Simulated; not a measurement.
## Nudged elastic band of SiH5SClO

The run: nudged elastic band of SiH5SClO. Method and program: RKS PBE0/def2-SVP.

It belongs to a series of runs on one base structure; here: band between the two ends. Figures and captions count atoms from 1; the log counts them from 0 in places.

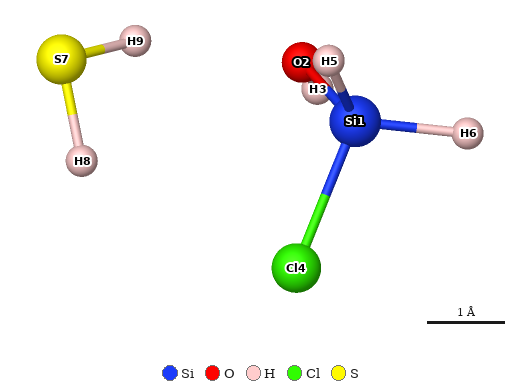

**Figure 1.** The input geometry (ball-and-stick view, seen at a tilt; atoms are numbered from 1 in the order of the input). Bond lengths as drawn: Cl–Si 2.07 Å, H–O 0.96 Å, H–S 1.35 Å, H–Si 1.48 to 1.49 Å and O–Si 1.66 Å.

The input
```yaml
crystal:
  periodic: [false, false, false]
  atoms:
    - { symbol: Si, position_ang: [-0.233167, -0.223771, -0.050272] }
    - { symbol: O, position_ang: [-0.449429, -0.052268, 1.586701] }
    - { symbol: H, position_ang: [-0.381711, -0.846728, 2.12649] }
    - { symbol: Cl, position_ang: [1.725059, -0.759889, -0.466946] }
    - { symbol: H, position_ang: [-0.51926, 1.09319, -0.656925] }
    - { symbol: H, position_ang: [-1.087379, -1.315109, -0.591573] }
    - { symbol: S, position_ang: [1.68554, 2.726158, 1.69345] }
    - { symbol: H, position_ang: [2.508638, 1.78824, 1.17919] }
    - { symbol: H, position_ang: [0.808809, 1.784976, 2.110086] }
basis:
  gaussian: { orbitals: def2-SVP }
hamiltonian:
  xc: pbe0
neb:
  order_check: false
  images: 5
  f_tol: 0.05
  max_iterations: 60
  final_atoms:
    - { symbol: Si, position_ang: [0.61080609, 0.22129781, -0.21522388] }
    - { symbol: O, position_ang: [-0.77517095, 0.0661218, 2.35243241] }
    - { symbol: H, position_ang: [-1.54405166, 0.64745319, 2.35197547] }
    - { symbol: Cl, position_ang: [1.53151225, 0.09260241, -2.07459115] }
    - { symbol: H, position_ang: [-0.78669419, 0.65268854, -0.4478036] }
    - { symbol: H, position_ang: [0.78641476, -1.10451496, 0.41825938] }
    - { symbol: S, position_ang: [1.54588201, 1.79729085, 0.92355684] }
    - { symbol: H, position_ang: [2.73447589, 1.16415008, 1.03394318] }
    - { symbol: H, position_ang: [-0.0460742, 0.65770928, 2.58765235] }
  initial_path:
    images:
      - { positions_ang: [[-0.233167, -0.223771, -0.050272], [-0.449429, -0.052268, 1.586701], [-0.381711, -0.846728, 2.12649], [1.725059, -0.759889, -0.466946], [-0.51926, 1.09319, -0.656925], [-1.087379, -1.315109, -0.591573], [1.68554, 2.726158, 1.69345], [2.508638, 1.78824, 1.17919], [0.808809, 1.784976, 2.110086]] }
      - { positions_ang: [[-0.15729801, -0.15008823, -0.03186674], [-0.30282907, -0.02720673, 1.73605993], [-0.56247974, -0.64456144, 2.20879201], [1.81811296, -0.52075044, -0.54459172], [-0.57080897, 1.1264081, -0.60386227], [-0.96175233, -1.27323454, -0.55028845], [1.56126282, 2.46160962, 1.38193543], [2.46616984, 1.68918117, 1.30228939], [0.76672251, 1.5334415, 2.03173342]] }
      - { positions_ang: [[-0.08142902, -0.07640545, -0.01346148], [-0.15622913, -0.00214546, 1.88541886], [-0.74324849, -0.44239488, 2.29109402], [1.91116692, -0.28161188, -0.62223744], [-0.62235794, 1.15962619, -0.55079953], [-0.83612566, -1.23136008, -0.5090039], [1.43698563, 2.19706125, 1.07042087], [2.42370167, 1.59012233, 1.42538877], [0.72463601, 1.28190699, 1.95338083]] }
      - { positions_ang: [[-0.00556003, -0.00272268, 0.00494378], [-0.0096292, 0.0229158, 2.03477779], [-0.92401723, -0.24022832, 2.37339603], [2.00422088, -0.04247332, -0.69988317], [-0.67390692, 1.19284429, -0.4977368], [-0.71049899, -1.18948563, -0.46771936], [1.31270845, 1.93251287, 0.7589063], [2.38123351, 1.4910635, 1.54848816], [0.68254952, 1.03037249, 1.87502825]] }
      - { positions_ang: [[0.19989535, 0.07195082, -0.06844544], [-0.26480978, 0.0373178, 2.14066266], [-1.13069538, 0.05566552, 2.36625585], [1.84665134, 0.00255192, -1.15811916], [-0.71150267, 1.01279237, -0.4810924], [-0.21152774, -1.16116207, -0.17239311], [1.39043297, 1.88743886, 0.81378982], [2.49898097, 1.38209236, 1.37697317], [0.43967495, 0.90615142, 2.11256961]] }
      - { positions_ang: [[0.40535072, 0.14662432, -0.14183466], [-0.51999036, 0.0517198, 2.24654753], [-1.33737352, 0.35155935, 2.35911566], [1.68908179, 0.04757717, -1.61635515], [-0.74909843, 0.83274046, -0.464448], [0.28744351, -1.13283852, 0.12293313], [1.46815749, 1.84236486, 0.86867333], [2.61672843, 1.27312122, 1.20545818], [0.19680037, 0.78193035, 2.35011098]] }
      - { positions_ang: [[0.61080609, 0.22129781, -0.21522388], [-0.77517095, 0.0661218, 2.35243241], [-1.54405166, 0.64745319, 2.35197547], [1.53151225, 0.09260241, -2.07459115], [-0.78669419, 0.65268854, -0.4478036], [0.78641476, -1.10451496, 0.41825938], [1.54588201, 1.79729085, 0.92355684], [2.73447589, 1.16415008, 1.03394318], [-0.0460742, 0.65770928, 2.58765235]] }
```

Machine: 2 threads of Arm Neoverse V2, 24 GiB of memory available, shared host.

Launch command:
```bash
dft run input.yaml --threads 2 --pin off --max-ram 3072MiB --backend cpu --events-out ev --progress --plain --runs-dir out
```

Log
```
Engine: dft, aarch64-unknown-linux-gnu
Functional definition: PBE0
  parameter a = 0.25
  parameter kappa = 0.804
  parameter beta = 0.06672455060314922
  exchange = (1 - a)*pbe_x(kappa = kappa, mu = beta*pi^2/3) + a*exact_x
  correlation = pbe_c(beta = beta)
934 factors; integrals over basis functions are off by at most 4.2e-4 eV
mean field evaluation 1: about -33338.1135 eV, gradient 4.4e1 eV
mean field evaluation 2: about -33332.3488 eV, gradient 7.1e1 eV
mean field evaluation 4: about -33341.5574 eV, gradient 1.5e0 eV
mean field evaluation 8: about -33341.5631 eV, gradient 8.0e-2 eV
mean field -33341.56308611 eV, -1225.2798436915 hartree, gradient 2.3e-5 eV, S^2 0.000000; 0 other end points of the search recorded, 0 dependent functions left out
the calculation of the forces begins
reference -33341.56310966 eV, -1225.2798445567 hartree; 30, 30 occupied and 63, 63 virtual orbitals, 934 factors
937 factors; integrals over basis functions are off by at most 1.3e-3 eV
mean field evaluation 16: about -33337.8671 eV, gradient 4.4e1 eV
mean field -33341.30713675 eV, -1225.2704377260 hartree, gradient 4.0e-5 eV, S^2 0.000000; 0 other end points of the search recorded, 0 dependent functions left out
[... from here on the field's lines of each further geometry are left out, up to the last ...]
NEB iter   1: max|band force component| = 9.651e0 eV/Å  barrier→ = 3.7781 eV  barrier← = 3.5222 eV  Δτ_max = 0.2000 Å  (169 SCF iters)
NEB iter   2: max|band force component| = 2.317e0 eV/Å  barrier→ = 1.9867 eV  barrier← = 1.7308 eV  Δτ_max = 0.2000 Å  (140 SCF iters)
NEB iter   3: max|band force component| = 1.172e0 eV/Å  barrier→ = 1.5444 eV  barrier← = 1.2885 eV  Δτ_max = 0.2000 Å  (129 SCF iters)
NEB iter   4: max|band force component| = 9.507e-1 eV/Å  barrier→ = 1.5715 eV  barrier← = 1.3155 eV  Δτ_max = 0.1273 Å  (131 SCF iters)
NEB iter   5: max|band force component| = 5.804e-1 eV/Å  barrier→ = 1.4671 eV  barrier← = 1.2111 eV  Δτ_max = 0.1225 Å  (118 SCF iters)
NEB iter   6: max|band force component| = 4.450e-1 eV/Å  barrier→ = 1.4210 eV  barrier← = 1.1651 eV  CI = image 3  Δτ_max = 0.1158 Å  (117 SCF iters)
NEB iter   7: max|band force component| = 3.825e-1 eV/Å  barrier→ = 1.3680 eV  barrier← = 1.1120 eV  CI = image 3  Δτ_max = 0.1328 Å  (121 SCF iters)
NEB iter   8: max|band force component| = 3.912e-1 eV/Å  barrier→ = 1.3414 eV  barrier← = 1.0855 eV  CI = image 3  Δτ_max = 0.0662 Å  (129 SCF iters)
NEB iter   9: max|band force component| = 3.565e-1 eV/Å  barrier→ = 1.3294 eV  barrier← = 1.0735 eV  CI = image 3  Δτ_max = 0.0662 Å  (115 SCF iters)
NEB iter  10: max|band force component| = 2.237e-1 eV/Å  barrier→ = 1.3131 eV  barrier← = 1.0571 eV  CI = image 3  Δτ_max = 0.0662 Å  (115 SCF iters)
NEB iter  11: max|band force component| = 1.469e-1 eV/Å  barrier→ = 1.3036 eV  barrier← = 1.0476 eV  CI = image 3  Δτ_max = 0.0658 Å  (116 SCF iters)
NEB iter  12: max|band force component| = 1.034e-1 eV/Å  barrier→ = 1.2998 eV  barrier← = 1.0439 eV  CI = image 3  Δτ_max = 0.0657 Å  (113 SCF iters)
NEB iter  13: max|band force component| = 1.560e-1 eV/Å  barrier→ = 1.2995 eV  barrier← = 1.0435 eV  CI = image 3  Δτ_max = 0.0331 Å  (115 SCF iters)
NEB iter  14: max|band force component| = 8.091e-2 eV/Å  barrier→ = 1.2981 eV  barrier← = 1.0421 eV  CI = image 3  Δτ_max = 0.0650 Å  (114 SCF iters)
NEB iter  15: max|band force component| = 1.526e-1 eV/Å  barrier→ = 1.2978 eV  barrier← = 1.0419 eV  CI = image 3  Δτ_max = 0.0328 Å  (106 SCF iters)
NEB iter  16: max|band force component| = 9.658e-2 eV/Å  barrier→ = 1.2975 eV  barrier← = 1.0416 eV  CI = image 3  Δτ_max = 0.0646 Å  (112 SCF iters)
NEB iter  17: max|band force component| = 1.317e-1 eV/Å  barrier→ = 1.2975 eV  barrier← = 1.0415 eV  CI = image 3  Δτ_max = 0.0650 Å  (109 SCF iters)
NEB iter  18: max|band force component| = 9.546e-2 eV/Å  barrier→ = 1.2974 eV  barrier← = 1.0415 eV  CI = image 3  Δτ_max = 0.0640 Å  (100 SCF iters)
NEB iter  19: max|band force component| = 8.993e-2 eV/Å  barrier→ = 1.2974 eV  barrier← = 1.0415 eV  CI = image 3  Δτ_max = 0.0641 Å  (100 SCF iters)
NEB iter  20: max|band force component| = 6.077e-2 eV/Å  barrier→ = 1.2974 eV  barrier← = 1.0414 eV  CI = image 3  Δτ_max = 0.0662 Å  (100 SCF iters)
NEB iter  21: max|band force component| = 1.010e-1 eV/Å  barrier→ = 1.2974 eV  barrier← = 1.0414 eV  CI = image 3  Δτ_max = 0.0256 Å  (99 SCF iters)
NEB iter  22: max|band force component| = 6.671e-2 eV/Å  barrier→ = 1.2974 eV  barrier← = 1.0414 eV  CI = image 3  Δτ_max = 0.0206 Å  (97 SCF iters)
the calculation of the forces begins
reference -33341.21601164 eV, -1225.2670889400 hartree; 30, 30 occupied and 63, 63 virtual orbitals, 937 factors
937 factors; integrals over basis functions are off by at most 9.4e-4 eV
mean field -33340.26569310 eV, -1225.2321653775 hartree, gradient 1.1e-5 eV, S^2 0.000000; 1 other end points of the search recorded, 0 dependent functions left out
the calculation of the forces begins
reference -33340.26571637 eV, -1225.2321662329 hartree; 30, 30 occupied and 63, 63 virtual orbitals, 937 factors
NEB iter  23: max|band force component| = 3.276e-2 eV/Å  barrier→ = 1.2974 eV  barrier← = 1.0414 eV  CI = image 3  Δτ_max = 0.0000 Å  (220 SCF iters)
```

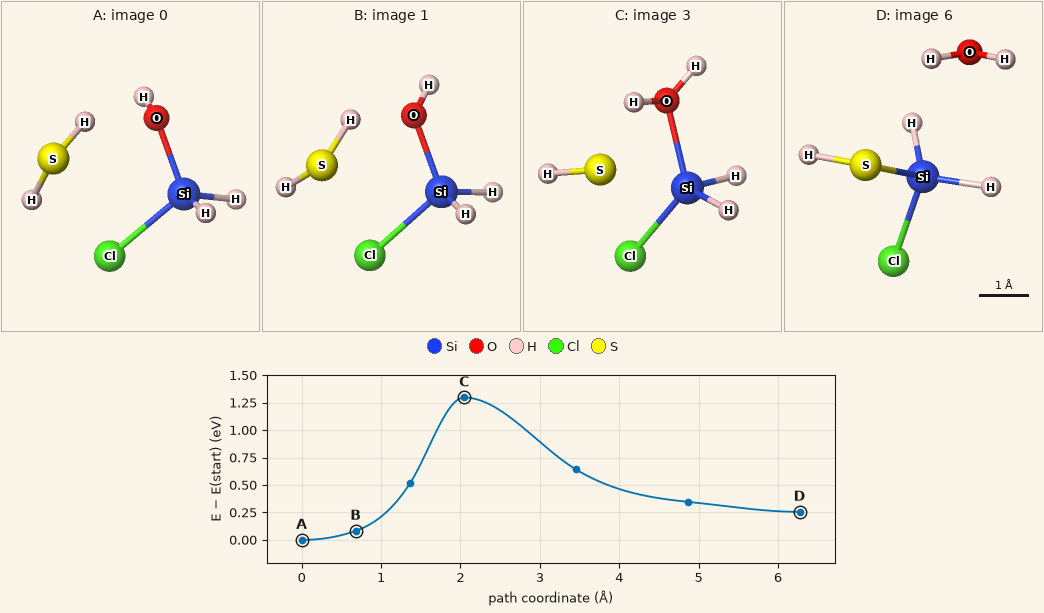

**Figure 2.** Images of the last band (counted from 0; ball-and-stick, seen at a tilt) above the energy along the path; the line is a cubic interpolation that uses the forces. The highest image is number 3, 1.297 eV above the start and 1.041 eV above the end (the climbing image); the end lies 0.256 eV above the start. The path is 6.27 Å long. The band converged in 23 iterations.

```
Total energy: -33340.26571637 eV, -1225.2321662329 hartree
Atom 0 at     0.151985     0.196248     0.015320 Å, force     0.000676     0.000949    -0.000966 eV/Å
Atom 1 at    -0.059891     0.024181     1.834382 Å, force    -0.000592     0.002887     0.001835 eV/Å
Atom 2 at    -0.808017    -0.420024     2.264439 Å, force     0.000559    -0.000701    -0.000008 eV/Å
Atom 3 at     1.899096    -0.417518    -0.935354 Å, force    -0.000110     0.000260     0.000169 eV/Å
Atom 4 at    -0.699110     1.226486    -0.637545 Å, force    -0.000202    -0.000266    -0.000088 eV/Å
Atom 5 at    -0.637524    -1.071147    -0.176640 Å, force    -0.000000     0.000051     0.000238 eV/Å
Atom 6 at     1.319620     2.133912     1.109289 Å, force     0.000542    -0.000594    -0.000889 eV/Å
Atom 7 at     2.496883     1.521072     1.361811 Å, force     0.000023     0.000283     0.000230 eV/Å
Atom 8 at     0.394058     1.001589     2.094500 Å, force    -0.000897    -0.002870    -0.000521 eV/Å
Dipole moment:    -0.469520    -0.298696     0.620781 e Å
this run last wrote the band of iteration 23 to [file]
```

The last band as extended XYZ (Å, eV, eV/Å)
```
9
Properties=species:S:1:pos:R:3:forces:R:3 image=0 energy=-33341.56309
Si   -0.2332   -0.2238   -0.0503    0.0036   0.0074  -0.0027
O    -0.4494   -0.0523    1.5867    0.0008  -0.0118  -0.0032
H    -0.3817   -0.8467    2.1265   -0.0020   0.0075   0.0045
Cl    1.7251   -0.7599   -0.4669   -0.0031  -0.0015  -0.0017
H    -0.5193    1.0932   -0.6569   -0.0027  -0.0008  -0.0015
H    -1.0874   -1.3151   -0.5916    0.0022  -0.0013   0.0022
S     1.6855    2.7262    1.6934    0.0010  -0.0062   0.0019
H     2.5086    1.7882    1.1792   -0.0021   0.0031   0.0019
H     0.8088    1.7850    2.1101    0.0021   0.0036  -0.0015
9
Properties=species:S:1:pos:R:3:forces:R:3 image=1 energy=-33341.48017
Si   -0.1397   -0.1426   -0.0028   -0.0549  -0.0547  -0.0196
O    -0.2413   -0.0328    1.6581   -0.0566  -0.0017  -0.0353
H    -0.6802   -0.7544    2.1173    0.0548  -0.0944  -0.0182
Cl    1.7880   -0.5445   -0.6344   -0.0240  -0.0395   0.0592
H    -0.5923    1.1205   -0.6236    0.0188  -0.0168  -0.0049
H    -0.9576   -1.3124   -0.4163   -0.0715  -0.0356  -0.0604
S     1.5612    2.5559    1.4381    0.0689   0.1031   0.0750
H     2.5475    1.6437    1.3153    0.0163   0.0366  -0.0192
H     0.7716    1.6613    2.0784    0.0484   0.1030   0.0234
9
Properties=species:S:1:pos:R:3:forces:R:3 image=2 energy=-33341.04856
Si   -0.0060   -0.0025    0.0438   -0.2864  -0.3337   0.0438
O    -0.0983   -0.0342    1.7442   -0.0596  -0.1422  -0.1722
H    -0.8129   -0.5310    2.1572    0.0084  -0.2546  -0.2100
Cl    1.8436   -0.4360   -0.7911   -0.1074   0.0300   0.2191
H    -0.6419    1.1725   -0.6039    0.0877  -0.0579   0.0929
H    -0.7836   -1.2163   -0.2756   -0.2598  -0.2363  -0.2188
S     1.3918    2.2969    1.2633    0.1227   0.2879   0.3224
H     2.5091    1.5477    1.3657    0.0203   0.0407   0.0257
H     0.6554    1.3975    2.0266    0.4742   0.6661  -0.1030
9
Properties=species:S:1:pos:R:3:forces:R:3 image=3 energy=-33340.26569
Si    0.1520    0.1962    0.0153    0.0007   0.0009  -0.0010
O    -0.0599    0.0242    1.8344   -0.0006   0.0029   0.0018
H    -0.8080   -0.4200    2.2644    0.0006  -0.0007   0.0000
Cl    1.8991   -0.4175   -0.9354   -0.0001   0.0003   0.0002
H    -0.6991    1.2265   -0.6375   -0.0002  -0.0003  -0.0001
H    -0.6375   -1.0711   -0.1766    0.0000   0.0001   0.0002
S     1.3196    2.1339    1.1093    0.0005  -0.0006  -0.0009
H     2.4969    1.5211    1.3618    0.0000   0.0003   0.0002
H     0.3941    1.0016    2.0945   -0.0009  -0.0029  -0.0005
9
Properties=species:S:1:pos:R:3:forces:R:3 image=4 energy=-33340.92113
Si    0.3643    0.4266   -0.3357    0.1103   0.1194  -0.1609
O     0.0104   -0.1679    2.5414    0.0223  -0.0760   0.3466
H    -0.9420   -0.2854    2.4689   -0.0427   0.0206   0.0904
Cl    1.9335   -0.4604   -1.3407    0.0137  -0.0026  -0.1953
H    -0.5486    1.2440   -1.1771    0.0627   0.0113  -0.2386
H    -0.4343   -0.7160    0.1708    0.1018   0.1611   0.1342
S     1.2394    2.0309    0.8365   -0.0607  -0.0370  -0.1200
H     2.2894    1.3370    1.3363   -0.1065  -0.0738  -0.0120
H     0.1451    0.7860    2.4297   -0.1008  -0.1230   0.1557
9
Properties=species:S:1:pos:R:3:forces:R:3 image=5 energy=-33341.21599
Si    0.5607    0.3588   -0.4478    0.0230  -0.0117  -0.0096
O    -0.4419   -0.0839    2.7185   -0.0365   0.0355   0.0030
H    -1.3661    0.1816    2.7632   -0.0392   0.0040   0.0246
Cl    1.8527   -0.1643   -1.9748   -0.0019   0.0194  -0.0493
H    -0.6426    1.0161   -1.0207   -0.0120  -0.0089   0.0139
H     0.2410   -0.8731    0.3054    0.0470  -0.0056   0.0105
S     1.4204    1.8941    0.7895    0.0048   0.0037  -0.0009
H     2.4162    1.1208    1.2778    0.0039  -0.0186  -0.0050
H     0.0168    0.7445    2.5191    0.0109  -0.0178   0.0129
9
Properties=species:S:1:pos:R:3:forces:R:3 image=6 energy=-33341.30714
Si    0.6108    0.2213   -0.2152    0.0019   0.0023   0.0023
O    -0.7752    0.0661    2.3524    0.0112   0.0163   0.0067
H    -1.5441    0.6475    2.3520   -0.0027  -0.0029  -0.0014
Cl    1.5315    0.0926   -2.0746    0.0002  -0.0007  -0.0004
H    -0.7867    0.6527   -0.4478    0.0016  -0.0004  -0.0002
H     0.7864   -1.1045    0.4183   -0.0011  -0.0016  -0.0018
S     1.5459    1.7973    0.9236   -0.0072   0.0033   0.0000
H     2.7345    1.1642    1.0339    0.0038  -0.0032  -0.0005
H    -0.0461    0.6577    2.5877   -0.0078  -0.0131  -0.0048
```

Results in brief

- outcome: converged
- highest image above the start: 1.297 eV
- highest image above the end: 1.041 eV
- wall time: 3.9 min (CPU time 7.5 min)
- peak memory: 0.19 GiB

Whether the highest image is a saddle point, and of what order, was not checked.
